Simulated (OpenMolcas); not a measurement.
## CF₂O: energy and gradient calculation (part 1 of 2)

System: CF₂O.
Method: RI-MP2/cc-pVQZ, RHF (OpenMolcas 26.06).

The geometry comes from this level: GFN2-xTB.

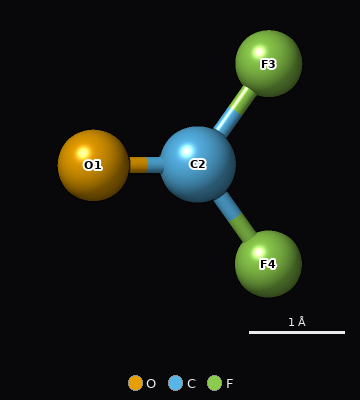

The structure as given in the input (ball-and-stick view, seen at a tilt; atoms are numbered from 1 in the order of the input). Bond lengths as drawn: C–F 1.32 Å and C–O 1.16 Å.

### Input file
```
* CF2O RI-MP2

&GATEWAY
  BASLIB
  $CurrDir
  COORD
  input.xyz
  BASIS
  cc-pVQZ
  GROUP
  NoSym
  RICD
  ACD
  CDTHRESHOLD
  1e-06

&SEWARD

&SCF
  PRORBITALS
  0

&MBPT2
  FROZEN
  4
  GRDT

&ALASKA
```

### File input.xyz
```
4

O     -1.243810    -0.157330     0.153910
C     -0.102510    -0.013170     0.012900
F      0.851050    -0.823360     0.422470
F      0.495270     0.993860    -0.589280
```

Machine: 1 thread of Arm Neoverse V1, 24 GiB of memory available, shared host.

Launched with:
```bash
export MOLCAS_MEM=1860
pymolcas job.inp > job.log
```

### What the program printed
```
--- Start Module: gateway ---

                                              &GATEWAY

                       available to each process: 1.9 GB of memory, 1 thread

 Basis Set     1 Label: O.CC-PVQZ
 Basis set is read from library:.
 basistype.tbl is not found

 Basis Set     2 Label: C.CC-PVQZ
 Basis set is read from library:.
 basistype.tbl is not found

 Basis Set     3 Label: F.CC-PVQZ
 Basis set is read from library:.
 basistype.tbl is not found

++    Symmetry information:
      ---------------------

                    Character Table for C1

                             E
                    a        1  x, y, xy, Rz, z, xz, Ry, yz, Rx, I
--

++    Basis set information:
      ----------------------

      Basis set label: O.CC-PVQZ.........

      Electronic valence basis set:
      ------------------
      Associated Effective Charge   8.000000 au
      Associated Actual Charge      8.000000 au
      Nuclear Model: Point charge

      Shell  nPrim  nBasis  Cartesian Spherical Contaminant
         s      12       5        X
         p       6       4        X
         d       3       3                 X
         f       2       2                 X
         g       1       1                 X

      Basis set label: C.CC-PVQZ.........

      Electronic valence basis set:
      ------------------
      Associated Effective Charge   6.000000 au
      Associated Actual Charge      6.000000 au
      Nuclear Model: Point charge

      Shell  nPrim  nBasis  Cartesian Spherical Contaminant
         s      12       5        X
         p       6       4        X
         d       3       3                 X
         f       2       2                 X
         g       1       1                 X

      Basis set label: F.CC-PVQZ.........

      Electronic valence basis set:
      ------------------
      Associated Effective Charge   9.000000 au
      Associated Actual Charge      9.000000 au
      Nuclear Model: Point charge

      Shell  nPrim  nBasis  Cartesian Spherical Contaminant
         s      12       5        X
         p       6       4        X
         d       3       3                 X
         f       2       2                 X
         g       1       1                 X
--

++    Molecular structure info:
      -------------------------

                    ************************************************
                    **** Cartesian Coordinates / bohr, angstrom ****
                    ************************************************

     Center  Label                x              y              z                     x              y              z
        1      O1              -2.350460      -0.297311       0.290848             -1.243810      -0.157330       0.153910
        2      C2              -0.193716      -0.024888       0.024377             -0.102510      -0.013170       0.012900
        3      F3               1.608251      -1.555925       0.798353              0.851050      -0.823360       0.422470
        4      F4               0.935925       1.878123      -1.113578              0.495270       0.993860      -0.589280

                    ***************************************
                    *    InterNuclear Distances / bohr    *
                    ***************************************

               1 O1            2 C2            3 F3            4 F4
    1 O1       0.000000
    2 C2       2.190152        0.000000
    3 F3       4.184862        2.488011        0.000000
    4 F4       4.183927        2.488469        3.987504        0.000000

                    *******************************************
                    *    InterNuclear Distances / angstrom    *
                    *******************************************

               1 O1            2 C2            3 F3            4 F4
    1 O1       0.000000
    2 C2       1.158979        0.000000
    3 F3       2.214534        1.316599        0.000000
    4 F4       2.214039        1.316841        2.110096        0.000000

                    **************************************
                    *    Valence Bond Angles / degree    *
                    **************************************
                          Atom centers                 Phi
                      1 O1       2 C2       3 F3       126.79
                      1 O1       2 C2       4 F4       126.71
                      3 F3       2 C2       4 F4       106.50
--

            Nuclear Potential Energy            120.04749358 au

--- Stop Module: gateway /rc=_RC_ALL_IS_WELL_ ---
--- Module gateway spent 1 second ---

--- Start Module: seward ---

                                              &SEWARD

                       available to each process: 1.9 GB of memory, 1 thread

               SEWARD will generate:
                  Multipole Moment integrals up to order  2
                  Kinetic Energy integrals
                  Nuclear Attraction integrals (point charge)
                  One-Electron Hamiltonian integrals
                  Velocity integrals
                  Orbital angular momentum around (  0.1275   0.0162  -0.0158 )
                  Velocity quadrupole around (  0.1275   0.0162  -0.0158 )
                  RI decomposed two-electron repulsion integrals stored Cholesky style
                   - aCD auxiliary basis
                   - CD Threshold:   1.00E-06

                   Integrals are discarded if absolute value <: 1.00E-14
                   Integral cutoff threshold is set to       <: 1.00E-16

            Nuclear Potential Energy            120.04749358 au

      Basis set specifications :
      Symmetry species         a
      Basis functions          220

 Post_2Center_RI
 Detected lin. dependences in the auxiliary basis.
 # of AuxBas before l. d. removal:   2205
 # of AuxBas after  l. d. removal:   2180

--- Stop Module: seward /rc=_RC_ALL_IS_WELL_ ---
--- Module seward spent 19 seconds ---

--- Start Module: scf ---

                                                &SCF

                       available to each process: 1.9 GB of memory, 1 thread

++    Input section:
      --------------

      Header of the integral files:

      Cartesian coordinates in angstrom:
      -----------------------------------------------------
      No.  Label        X            Y            Z
      -----------------------------------------------------
       1   O1        -1.24381000  -0.15733000   0.15391000
       2   C2        -0.10251000  -0.01317000   0.01290000
       3   F3         0.85105000  -0.82336000   0.42247000
       4   F4         0.49527000   0.99386000  -0.58928000
      -----------------------------------------------------
      Nuclear repulsion energy =  120.04749358
--

++    Orbital specifications:
      -----------------------

      Symmetry species               1
                                     a
      Frozen orbitals                0
      Occupied orbitals             16
      Secondary orbitals           204
      Deleted orbitals               0
      Total number of orbitals     220
      Number of basis functions    220
--

      Molecular charge                           0.000

++    Optimization specifications:
      ----------------------------

      SCF Algorithm: LK-RI/DF
      LK screening threshold:                     4.50E-02
      Local-Exchange (LK) algorithm.
       - the density matrix is decomposed
      The actual AO density is used
      Number of density matrices in core                 5
      Maximum number of NDDO SCF iterations            400
      Maximum number of HF SCF iterations              400
      Threshold for SCF energy change             1.00E-09
      Threshold for density matrix                1.00E-04
      Threshold for Fock matrix                   1.50E-04
      Threshold for linear dependence             1.00E-09
      Threshold at which DIIS is turned on        1.50E-01
      Maximum depth in the DIIS procedure                5
      Maximum depth in the BFGS Hessian update          30
      Threshold at which QNR/C2DIIS is turned on  7.50E-02
      Threshold for Norm(delta) (QNR/C2DIIS)      1.00E-03
      All orbitals punched on: SCFORB
--

      Input vectors read from INPORB
      Orbital file label: *Guess orbitals

++ Convergence information
                                   SCF        iterations: Energy and convergence statistics

Iter     Tot. SCF        One-elec.       Two-elec.     Energy      Max Dij or  Max Fij      DNorm      TNorm      AccCon     Time
         Energy          Energy          Energy        Change      Delta Norm                                                in Sec.
   1  -311.087959003  -667.309741655   236.174289075   0.00E+00    3.39E-01*   1.84E-01*    8.01E+00   2.59E+02   None         2.
   2  -311.573881062  -670.662622195   239.041247556  -4.86E-01*   2.25E-01*   1.77E-01*    8.94E+00   2.63E+02   EDIIS        2.
   3  -311.684067394  -671.137077289   239.405516318  -1.10E-01*   1.05E-01*   5.88E-02*    8.69E+00   2.62E+02   EDIIS        2.
   4  -311.753165668  -670.162161653   238.361502409  -6.91E-02*   1.06E-02*   1.81E-02*    8.67E+00   2.62E+02   c2DIIS       2.
   5  -311.762173867  -670.529590340   238.719922897  -9.01E-03*   9.29E-03*   4.39E-03*    8.70E+00   2.62E+02   QNRc2DIIS    2.
   6  -311.762288693  -670.515577218   238.705794948  -1.15E-04*   3.55E-03*   2.64E-03*    8.70E+00   2.62E+02   QNRc2DIIS    2.
   7  -311.762353016  -670.509203802   238.699357210  -6.43E-05*   1.82E-03*   4.37E-04*    8.70E+00   2.62E+02   QNRc2DIIS    2.
   8  -311.762357859  -670.516848158   238.706996721  -4.84E-06*   4.62E-04    1.42E-04     8.70E+00   2.62E+02   QNRc2DIIS    2.
   9  -311.762358329  -670.516087501   238.706235595  -4.70E-07*   2.28E-04    8.08E-05     8.70E+00   2.62E+02   QNRc2DIIS    2.
  10  -311.762358400  -670.514129731   238.704277754  -7.07E-08*   5.79E-05    2.12E-05     8.70E+00   2.62E+02   QNRc2DIIS    2.
  11  -311.762358410  -670.515491152   238.705639164  -1.02E-08*   1.21E-05    5.19E-06     8.70E+00   2.62E+02   QNRc2DIIS    2.
  12  -311.762358411  -670.515380575   238.705528587  -6.18E-10    7.06E-06    1.73E-06     8.70E+00   2.62E+02   QNRc2DIIS    2.

       Convergence after  12 Iterations
--

 *****************************************************************************************************************************
 *                                             SCF/KS-DFT Program, Final results                                             *
 *                                                       Final Results                                                       *
 *****************************************************************************************************************************

::    Total SCF energy                               -311.7623584108
      One-electron energy                            -670.5153805751
      Two-electron energy                             238.7055285873
      Nuclear repulsion energy                        120.0474935771
      Kinetic energy (interpolated)                   311.4940606628
      Virial theorem                                    1.0008613254
      Total spin, S(S+1)                                0.0000000000
      Total spin, S                                     0.0000000000
      Max non-diagonal density matrix element           0.0000051115
      Max non-diagonal Fock matrix element              0.0000012865

      No orbitals printed

++    Molecular charges:
      ------------------

      Mulliken charges per centre
      ---------------------------

                O1      C2      F3      F4
      Total    8.3530  5.1832  9.2318  9.2321

      N-E     -0.3530  0.8168 -0.2318 -0.2321
```

The OpenMolcas run behind this (4 atoms in its input) needed 9.5 min (wall time) on one thread of Arm Neoverse V1. The machine was shared, so the time is rough.
